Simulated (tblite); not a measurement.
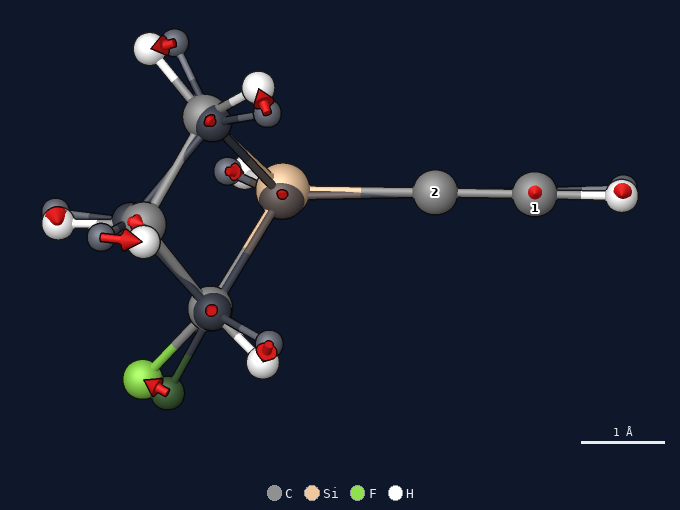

This is a relaxation of C₅H₇FSi. The starting structure is drawn faded, the final one solid; red arrows show the displacements, at their true length. The two geometries are superimposed by the best rigid fit.

Style: ball-and-stick. Shown at a tilt.

These are results of GFN2-xTB geometry optimisation, gas phase (tblite 0.8.0), not measurements. 

**Which element moves most?**

Hydrogen: up to 0.55 Å, against 0.36 Å for fluorine.

**What happened in the run?**

After 65 geometry steps the energy has fallen by 26.3 kJ/mol. The largest move after the best rigid fit is that of an H atom, 0.55 Å. By element the largest moves are H 0.55 Å, F 0.36 Å, C 0.22 Å, Si 0.12 Å. Near-neighbour distances that change, for instance: C–F 1.352 → 1.387 Å, C–C 1.568 → 1.537 Å, H–Si 1.490 → 1.460 Å, C–Si 1.889 → 1.917 Å. Bond angles that change, for instance: F–C–H 112.3° → 105.4°, Si–C–H 110.6° → 117.0°, C–Si–H 112.0° → 118.3°. The run took 0.39 s on 1 thread of Arm Neoverse V1, on a shared host.
